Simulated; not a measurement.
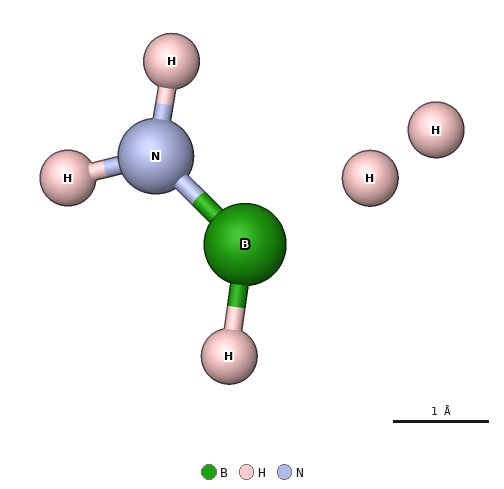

*The starting structure (ball-and-stick view, seen at a tilt).*

Bond lengths as drawn: B–H 1.19 Å, B–N 1.38 Å and H–N 1.01 Å.

# Molecular dynamics of BNH$_{5}$ (part 1 of 3)

BNH$_{5}$, multiplicity 2, computed with UKS B3LYP/def2-mTZVP.

It belongs to a series of runs on one base structure; here: dynamics from the highest image of the converged band.

Input file
```yaml
crystal:
  periodic: [false, false, false]
  atoms:
    - { symbol: B, position_ang: [0.018622, 0.142384, -0.105781] }
    - { symbol: H, position_ang: [-0.043943, -0.170481, 1.425132] }
    - { symbol: H, position_ang: [1.006633, 0.450867, -0.690539] }
    - { symbol: "N", position_ang: [-1.224267, 0.018678, -0.685765] }
    - { symbol: H, position_ang: [-2.052264, -0.245236, -0.166775] }
    - { symbol: H, position_ang: [-1.415284, 0.178559, -1.668283] }
    - { symbol: H, position_ang: [-0.203897, -0.374769, 2.282011] }
magnetization:
  spin_polarized: true
  initial_magnetization: 1
basis:
  gaussian: { orbitals: def2-mTZVP }
hamiltonian:
  xc: b3lyp
md:
  timestep: 0.5
  n_steps: 200
  ensemble: nve
  temperature: 100.0
  initial_velocities: maxwell_boltzmann
  seed: 8788
```

Run on 1 thread of Arm Neoverse V1, 24 GiB of memory available, shared host.

Run as:
```bash
dft run input.yaml --threads 1 --pin off --max-ram 2048MiB --backend cpu --events-out ev --progress --plain --runs-dir out
```

The program's output
```
Engine: dft, aarch64-unknown-linux-gnu
Functional definition: B3LYP
  parameter a0 = 0.2
  parameter ax = 0.72
  parameter ac = 0.81
  exchange = (1 - a0 - ax)*slater_x + ax*b88_x + a0*exact_x
  correlation = (1 - ac)*vwn_rpa_c + ac*lyp_c
542 factors; integrals over basis functions are off by at most 7.6e-4 eV
mean field evaluation 1: about -2240.1048 eV, gradient 4.1e1 eV
mean field evaluation 2: about -2230.0881 eV, gradient 6.0e1 eV
mean field evaluation 4: about -2246.5154 eV, gradient 2.7e0 eV
mean field evaluation 8: about -2246.5866 eV, gradient 6.5e-2 eV
mean field evaluation 16: about -2246.5867 eV, gradient 3.3e-5 eV
mean field -2246.58667822 eV, -82.5605376335 hartree, gradient 3.3e-5 eV, S^2 0.757476; 0 other end points of the search recorded, 0 dependent functions left out
the calculation of the forces begins
reference -2246.58689781 eV, -82.5605457034 hartree; 9, 8 occupied and 44, 45 virtual orbitals, 542 factors
md step     0: t =     0.00 fs  T =   100.0 K  F+E_penalty+E_count = -2246.58667822 eV  E_kin = 0.064630 eV  conserved = -2246.52204822 eV  (27 SCF iters)
these checks for a lower state are left out or cut short: starts, cluster_reference, orbital_swaps, neighbouring_geometries, increment
542 factors; integrals over basis functions are off by at most 7.5e-4 eV
mean field -2246.58666271 eV, -82.5605370634 hartree, gradient 1.0e-5 eV, S^2 0.757560; 0 other end points of the search recorded, 0 dependent functions left out
the calculation of the forces begins
reference -2246.58688208 eV, -82.5605451250 hartree; 9, 8 occupied and 44, 45 virtual orbitals, 542 factors
md step     1: t =     0.50 fs  T =   100.0 K  F+E_penalty+E_count = -2246.58666271 eV  E_kin = 0.064626 eV  conserved = -2246.52203692 eV  (26 SCF iters)
[... from here on the SCF iterations and repeated set-up lines of each step are left out, up to the last step ...]
md step     2: t =     1.00 fs  T =   100.0 K  F+E_penalty+E_count = -2246.58662579 eV  E_kin = 0.064605 eV  conserved = -2246.52202050 eV  (25 SCF iters)
md step     3: t =     1.50 fs  T =   100.3 K  F+E_penalty+E_count = -2246.58680308 eV  E_kin = 0.064802 eV  conserved = -2246.52200131 eV  (26 SCF iters)
md step     4: t =     2.00 fs  T =   101.3 K  F+E_penalty+E_count = -2246.58747970 eV  E_kin = 0.065497 eV  conserved = -2246.52198228 eV  (26 SCF iters)
md step     5: t =     2.50 fs  T =   103.6 K  F+E_penalty+E_count = -2246.58894512 eV  E_kin = 0.066980 eV  conserved = -2246.52196558 eV  (26 SCF iters)
md step     6: t =     3.00 fs  T =   107.5 K  F+E_penalty+E_count = -2246.59146058 eV  E_kin = 0.069509 eV  conserved = -2246.52195163 eV  (26 SCF iters)
md step     7: t =     3.50 fs  T =   113.4 K  F+E_penalty+E_count = -2246.59525378 eV  E_kin = 0.073315 eV  conserved = -2246.52193923 eV  (26 SCF iters)
md step     8: t =     4.00 fs  T =   121.6 K  F+E_penalty+E_count = -2246.60053978 eV  E_kin = 0.078613 eV  conserved = -2246.52192673 eV  (31 SCF iters)
md step     9: t =     4.50 fs  T =   132.5 K  F+E_penalty+E_count = -2246.60755019 eV  E_kin = 0.085636 eV  conserved = -2246.52191403 eV  (31 SCF iters)
md step    10: t =     5.00 fs  T =   146.4 K  F+E_penalty+E_count = -2246.61654123 eV  E_kin = 0.094637 eV  conserved = -2246.52190455 eV  (31 SCF iters)
md step    11: t =     5.50 fs  T =   163.8 K  F+E_penalty+E_count = -2246.62775030 eV  E_kin = 0.105844 eV  conserved = -2246.52190676 eV  (31 SCF iters)
md step    12: t =     6.00 fs  T =   184.7 K  F+E_penalty+E_count = -2246.64127893 eV  E_kin = 0.119344 eV  conserved = -2246.52193448 eV  (31 SCF iters)
md step    13: t =     6.50 fs  T =   208.7 K  F+E_penalty+E_count = -2246.65689843 eV  E_kin = 0.134893 eV  conserved = -2246.52200586 eV  (30 SCF iters)
md step    14: t =     7.00 fs  T =   234.7 K  F+E_penalty+E_count = -2246.67379879 eV  E_kin = 0.151660 eV  conserved = -2246.52213910 eV  (31 SCF iters)
md step    15: t =     7.50 fs  T =   259.9 K  F+E_penalty+E_count = -2246.69034313 eV  E_kin = 0.167998 eV  conserved = -2246.52234486 eV  (31 SCF iters)
md step    16: t =     8.00 fs  T =   280.6 K  F+E_penalty+E_count = -2246.70394470 eV  E_kin = 0.181331 eV  conserved = -2246.52261398 eV  (30 SCF iters)
md step    17: t =     8.50 fs  T =   291.4 K  F+E_penalty+E_count = -2246.71124633 eV  E_kin = 0.188344 eV  conserved = -2246.52290265 eV  (30 SCF iters)
md step    18: t =     9.00 fs  T =   287.3 K  F+E_penalty+E_count = -2246.70881138 eV  E_kin = 0.185688 eV  conserved = -2246.52312310 eV  (27 SCF iters)
md step    19: t =     9.50 fs  T =   265.0 K  F+E_penalty+E_count = -2246.69443850 eV  E_kin = 0.171283 eV  conserved = -2246.52315523 eV  (30 SCF iters)
md step    20: t =    10.00 fs  T =   225.9 K  F+E_penalty+E_count = -2246.66888891 eV  E_kin = 0.145993 eV  conserved = -2246.52289597 eV  (29 SCF iters)
md step    21: t =    10.50 fs  T =   177.8 K  F+E_penalty+E_count = -2246.63726930 eV  E_kin = 0.114927 eV  conserved = -2246.52234277 eV  (30 SCF iters)
md step    22: t =    11.00 fs  T =   134.9 K  F+E_penalty+E_count = -2246.60885615 eV  E_kin = 0.087193 eV  conserved = -2246.52166333 eV  (31 SCF iters)
md step    23: t =    11.50 fs  T =   113.4 K  F+E_penalty+E_count = -2246.59443588 eV  E_kin = 0.073273 eV  conserved = -2246.52116296 eV  (25 SCF iters)
md step    24: t =    12.00 fs  T =   124.8 K  F+E_penalty+E_count = -2246.60174652 eV  E_kin = 0.080633 eV  conserved = -2246.52111389 eV  (25 SCF iters)
md step    25: t =    12.50 fs  T =   170.1 K  F+E_penalty+E_count = -2246.63151259 eV  E_kin = 0.109952 eV  conserved = -2246.52156047 eV  (25 SCF iters)
md step    26: t =    13.00 fs  T =   239.1 K  F+E_penalty+E_count = -2246.67681847 eV  E_kin = 0.154534 eV  conserved = -2246.52228464 eV  (25 SCF iters)
md step    27: t =    13.50 fs  T =   314.6 K  F+E_penalty+E_count = -2246.72630230 eV  E_kin = 0.203335 eV  conserved = -2246.52296691 eV  (31 SCF iters)
md step    28: t =    14.00 fs  T =   379.9 K  F+E_penalty+E_count = -2246.76891337 eV  E_kin = 0.245531 eV  conserved = -2246.52338283 eV  (31 SCF iters)
md step    29: t =    14.50 fs  T =   423.8 K  F+E_penalty+E_count = -2246.79740309 eV  E_kin = 0.273923 eV  conserved = -2246.52348029 eV  (31 SCF iters)
md step    30: t =    15.00 fs  T =   442.5 K  F+E_penalty+E_count = -2246.80932529 eV  E_kin = 0.285992 eV  conserved = -2246.52333313 eV  (31 SCF iters)
md step    31: t =    15.50 fs  T =   438.0 K  F+E_penalty+E_count = -2246.80610546 eV  E_kin = 0.283049 eV  conserved = -2246.52305640 eV  (31 SCF iters)
md step    32: t =    16.00 fs  T =   415.7 K  F+E_penalty+E_count = -2246.79138692 eV  E_kin = 0.268640 eV  conserved = -2246.52274643 eV  (32 SCF iters)
md step    33: t =    16.50 fs  T =   382.3 K  F+E_penalty+E_count = -2246.76956489 eV  E_kin = 0.247105 eV  conserved = -2246.52246029 eV  (32 SCF iters)
md step    34: t =    17.00 fs  T =   344.5 K  F+E_penalty+E_count = -2246.74486540 eV  E_kin = 0.222645 eV  conserved = -2246.52222001 eV  (26 SCF iters)
md step    35: t =    17.50 fs  T =   307.8 K  F+E_penalty+E_count = -2246.72094258 eV  E_kin = 0.198917 eV  conserved = -2246.52202590 eV  (25 SCF iters)
md step    36: t =    18.00 fs  T =   276.9 K  F+E_penalty+E_count = -2246.70081358 eV  E_kin = 0.178944 eV  conserved = -2246.52186981 eV  (25 SCF iters)
md step    37: t =    18.50 fs  T =   255.6 K  F+E_penalty+E_count = -2246.68693778 eV  E_kin = 0.165193 eV  conserved = -2246.52174487 eV  (27 SCF iters)
md step    38: t =    19.00 fs  T =   247.0 K  F+E_penalty+E_count = -2246.68129241 eV  E_kin = 0.159641 eV  conserved = -2246.52165152 eV  (26 SCF iters)
md step    39: t =    19.50 fs  T =   253.4 K  F+E_penalty+E_count = -2246.68535083 eV  E_kin = 0.163751 eV  conserved = -2246.52160017 eV  (26 SCF iters)
md step    40: t =    20.00 fs  T =   275.9 K  F+E_penalty+E_count = -2246.69992056 eV  E_kin = 0.178310 eV  conserved = -2246.52161106 eV  (26 SCF iters)
md step    41: t =    20.50 fs  T =   314.3 K  F+E_penalty+E_count = -2246.72484315 eV  E_kin = 0.203132 eV  conserved = -2246.52171129 eV  (26 SCF iters)
md step    42: t =    21.00 fs  T =   366.2 K  F+E_penalty+E_count = -2246.75860329 eV  E_kin = 0.236674 eV  conserved = -2246.52192889 eV  (30 SCF iters)
md step    43: t =    21.50 fs  T =   426.5 K  F+E_penalty+E_count = -2246.79794289 eV  E_kin = 0.275660 eV  conserved = -2246.52228278 eV  (30 SCF iters)
md step    44: t =    22.00 fs  T =   487.2 K  F+E_penalty+E_count = -2246.83763868 eV  E_kin = 0.314871 eV  conserved = -2246.52276734 eV  (30 SCF iters)
md step    45: t =    22.50 fs  T =   537.4 K  F+E_penalty+E_count = -2246.87068288 eV  E_kin = 0.347352 eV  conserved = -2246.52333129 eV  (30 SCF iters)
md step    46: t =    23.00 fs  T =   565.3 K  F+E_penalty+E_count = -2246.88918300 eV  E_kin = 0.365329 eV  conserved = -2246.52385409 eV  (30 SCF iters)
md step    47: t =    23.50 fs  T =   560.4 K  F+E_penalty+E_count = -2246.88629994 eV  E_kin = 0.362162 eV  conserved = -2246.52413800 eV  (30 SCF iters)
md step    48: t =    24.00 fs  T =   518.8 K  F+E_penalty+E_count = -2246.85925317 eV  E_kin = 0.335298 eV  conserved = -2246.52395554 eV  (30 SCF iters)
md step    49: t =    24.50 fs  T =   447.8 K  F+E_penalty+E_count = -2246.81257048 eV  E_kin = 0.289384 eV  conserved = -2246.52318601 eV  (30 SCF iters)
md step    50: t =    25.00 fs  T =   367.5 K  F+E_penalty+E_count = -2246.75950183 eV  E_kin = 0.237500 eV  conserved = -2246.52200233 eV  (30 SCF iters)
md step    51: t =    25.50 fs  T =   306.5 K  F+E_penalty+E_count = -2246.71898883 eV  E_kin = 0.198060 eV  conserved = -2246.52092920 eV  (25 SCF iters)
md step    52: t =    26.00 fs  T =   289.5 K  F+E_penalty+E_count = -2246.70766200 eV  E_kin = 0.187087 eV  conserved = -2246.52057504 eV  (25 SCF iters)
md step    53: t =    26.50 fs  T =   324.6 K  F+E_penalty+E_count = -2246.73093334 eV  E_kin = 0.209772 eV  conserved = -2246.52116145 eV  (24 SCF iters)
md step    54: t =    27.00 fs  T =   398.4 K  F+E_penalty+E_count = -2246.77980750 eV  E_kin = 0.257478 eV  conserved = -2246.52232904 eV  (24 SCF iters)
md step    55: t =    27.50 fs  T =   483.7 K  F+E_penalty+E_count = -2246.83608492 eV  E_kin = 0.312636 eV  conserved = -2246.52344855 eV  (30 SCF iters)
md step    56: t =    28.00 fs  T =   553.3 K  F+E_penalty+E_count = -2246.88165945 eV  E_kin = 0.357582 eV  conserved = -2246.52407764 eV  (30 SCF iters)
md step    57: t =    28.50 fs  T =   589.9 K  F+E_penalty+E_count = -2246.90540348 eV  E_kin = 0.381267 eV  conserved = -2246.52413689 eV  (28 SCF iters)
md step    58: t =    29.00 fs  T =   589.6 K  F+E_penalty+E_count = -2246.90483046 eV  E_kin = 0.381039 eV  conserved = -2246.52379177 eV  (29 SCF iters)
md step    59: t =    29.50 fs  T =   558.1 K  F+E_penalty+E_count = -2246.88395873 eV  E_kin = 0.360694 eV  conserved = -2246.52326522 eV  (29 SCF iters)
md step    60: t =    30.00 fs  T =   506.5 K  F+E_penalty+E_count = -2246.85005413 eV  E_kin = 0.327327 eV  conserved = -2246.52272672 eV  (29 SCF iters)
md step    61: t =    30.50 fs  T =   446.7 K  F+E_penalty+E_count = -2246.81099380 eV  E_kin = 0.288727 eV  conserved = -2246.52226632 eV  (29 SCF iters)
md step    62: t =    31.00 fs  T =   389.7 K  F+E_penalty+E_count = -2246.77375344 eV  E_kin = 0.251839 eV  conserved = -2246.52191403 eV  (24 SCF iters)
md step    63: t =    31.50 fs  T =   343.7 K  F+E_penalty+E_count = -2246.74380729 eV  E_kin = 0.222139 eV  conserved = -2246.52166866 eV  (25 SCF iters)
md step    64: t =    32.00 fs  T =   314.9 K  F+E_penalty+E_count = -2246.72503642 eV  E_kin = 0.203516 eV  conserved = -2246.52152053 eV  (25 SCF iters)
md step    65: t =    32.50 fs  T =   306.9 K  F+E_penalty+E_count = -2246.71980555 eV  E_kin = 0.198341 eV  conserved = -2246.52146450 eV  (25 SCF iters)
md step    66: t =    33.00 fs  T =   321.1 K  F+E_penalty+E_count = -2246.72900332 eV  E_kin = 0.207498 eV  conserved = -2246.52150518 eV  (25 SCF iters)
md step    67: t =    33.50 fs  T =   356.3 K  F+E_penalty+E_count = -2246.75196362 eV  E_kin = 0.230308 eV  conserved = -2246.52165568 eV  (25 SCF iters)
md step    68: t =    34.00 fs  T =   409.0 K  F+E_penalty+E_count = -2246.78628357 eV  E_kin = 0.264352 eV  conserved = -2246.52193198 eV  (26 SCF iters)
md step    69: t =    34.50 fs  T =   472.4 K  F+E_penalty+E_count = -2246.82762742 eV  E_kin = 0.305285 eV  conserved = -2246.52234264 eV  (25 SCF iters)
md step    70: t =    35.00 fs  T =   536.6 K  F+E_penalty+E_count = -2246.86968143 eV  E_kin = 0.346809 eV  conserved = -2246.52287218 eV  (29 SCF iters)
md step    71: t =    35.50 fs  T =   589.6 K  F+E_penalty+E_count = -2246.90451191 eV  E_kin = 0.381053 eV  conserved = -2246.52345889 eV  (29 SCF iters)
md step    72: t =    36.00 fs  T =   618.4 K  F+E_penalty+E_count = -2246.92365426 eV  E_kin = 0.399683 eV  conserved = -2246.52397144 eV  (29 SCF iters)
md step    73: t =    36.50 fs  T =   612.8 K  F+E_penalty+E_count = -2246.92023261 eV  E_kin = 0.396026 eV  conserved = -2246.52420652 eV  (29 SCF iters)
md step    74: t =    37.00 fs  T =   569.6 K  F+E_penalty+E_count = -2246.89204797 eV  E_kin = 0.368101 eV  conserved = -2246.52394657 eV  (30 SCF iters)
md step    75: t =    37.50 fs  T =   497.5 K  F+E_penalty+E_count = -2246.84465769 eV  E_kin = 0.321552 eV  conserved = -2246.52310524 eV  (30 SCF iters)
md step    76: t =    38.00 fs  T =   418.3 K  F+E_penalty+E_count = -2246.79224962 eV  E_kin = 0.270343 eV  conserved = -2246.52190690 eV  (30 SCF iters)
md step    77: t =    38.50 fs  T =   360.4 K  F+E_penalty+E_count = -2246.75385734 eV  E_kin = 0.232953 eV  conserved = -2246.52090445 eV  (24 SCF iters)
md step    78: t =    39.00 fs  T =   347.1 K  F+E_penalty+E_count = -2246.74498145 eV  E_kin = 0.224313 eV  conserved = -2246.52066809 eV  (27 SCF iters)
md step    79: t =    39.50 fs  T =   383.6 K  F+E_penalty+E_count = -2246.76925131 eV  E_kin = 0.247917 eV  conserved = -2246.52133454 eV  (23 SCF iters)
md step    80: t =    40.00 fs  T =   454.8 K  F+E_penalty+E_count = -2246.81644778 eV  E_kin = 0.293958 eV  conserved = -2246.52248945 eV  (24 SCF iters)
md step    81: t =    40.50 fs  T =   533.8 K  F+E_penalty+E_count = -2246.86850355 eV  E_kin = 0.344981 eV  conserved = -2246.52352228 eV  (29 SCF iters)
md step    82: t =    41.00 fs  T =   594.9 K  F+E_penalty+E_count = -2246.90856517 eV  E_kin = 0.384514 eV  conserved = -2246.52405079 eV  (29 SCF iters)
md step    83: t =    41.50 fs  T =   623.5 K  F+E_penalty+E_count = -2246.92702250 eV  E_kin = 0.402979 eV  conserved = -2246.52404323 eV  (29 SCF iters)
md step    84: t =    42.00 fs  T =   617.0 K  F+E_penalty+E_count = -2246.92244937 eV  E_kin = 0.398770 eV  conserved = -2246.52367908 eV  (29 SCF iters)
md step    85: t =    42.50 fs  T =   581.8 K  F+E_penalty+E_count = -2246.89921887 eV  E_kin = 0.376048 eV  conserved = -2246.52317112 eV  (28 SCF iters)
md step    86: t =    43.00 fs  T =   528.7 K  F+E_penalty+E_count = -2246.86436836 eV  E_kin = 0.341698 eV  conserved = -2246.52267055 eV  (28 SCF iters)
md step    87: t =    43.50 fs  T =   468.8 K  F+E_penalty+E_count = -2246.82522639 eV  E_kin = 0.302975 eV  conserved = -2246.52225167 eV  (28 SCF iters)
md step    88: t =    44.00 fs  T =   411.9 K  F+E_penalty+E_count = -2246.78813944 eV  E_kin = 0.266204 eV  conserved = -2246.52193500 eV  (24 SCF iters)
md step    89: t =    44.50 fs  T =   365.6 K  F+E_penalty+E_count = -2246.75802445 eV  E_kin = 0.236309 eV  conserved = -2246.52171539 eV  (24 SCF iters)
```

The B3LYP/def2-mTZVP dynamics run behind this (7 atoms in its input) took 5.7 min (wall time) on one thread of Arm Neoverse V1. The machine was shared, so the time is rough. The program was a development build.
